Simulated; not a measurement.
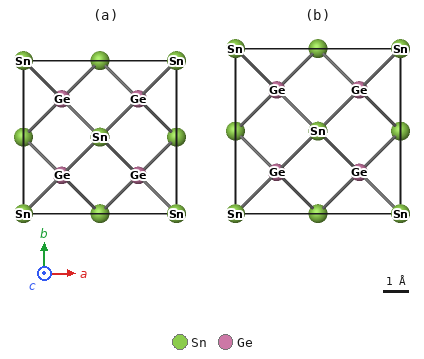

The structure of crystalline SnGe2 (a generated structure, set up in Fm-3m) (coarse preliminary run) before (left) and after (right) a relaxation, at one scale.

Style: ball-and-stick. Shown: the conventional cell (4 times the calculation's cell), along the c axis. Lengths and directions refer to the drawn axes.

The calculation used DFT PBEsol, scalar-relativistic, plane waves, PAW.

Input
```yaml
crystal:
  lattice:
    - [0.0, 3.0906417255, 3.0906417255]
    - [3.0906417255, 0.0, 3.0906417255]
    - [3.0906417255, 3.0906417255, 0.0]
  atoms:
    - { symbol: Sn, position: [0.0, 0.0, 0.0] }
    - { symbol: Ge, position: [0.75, 0.75, 0.75] }
    - { symbol: Ge, position: [0.25, 0.25, 0.25] }
basis:
  ecutwfc: 420
kpoints:
  mp_grid: { grid: [6, 6, 6] }
hamiltonian:
  xc: pbesol
scf:
  occupations: { method: gaussian, width: 0.1 }
output:
  forces: true
  stress: true
  eigenvalues: true
relax:
  adjacent_minimum: "off"
  f_tol: 0.05
  max_steps: 80
  cell: { stress_tol: 0.5 }
```

Q: Summarise the run.

A: The atoms keep their places relative to the cell (all moves are under 0.005 Å). The drawn cell changes as follows: a = b = c 6.181 → 6.666 Å (+7.8 %); the volume changes by +25.4 %. Some distances before and after: Sn1–Ge2 2.677 → 2.886 Å. The space group stays Fm-3m (No. 225). After 3 accepted moves (4 points after the start) the energy has fallen by 0.838 eV per cell of the calculation. All forces vanish by symmetry, so only the cell relaxes. Pressure: 21.50 GPa at the start and 0.36 GPa at the end. At 1 point the geometry stayed and the basis and grid were re-selected for the new cell (energy shift of 8.7 meV per cell of the calculation at most each time).

A run of the PBEsol cell relaxation behind this (3 atoms in its input) took 11 s on one thread (processor not recorded). The program was a development build.
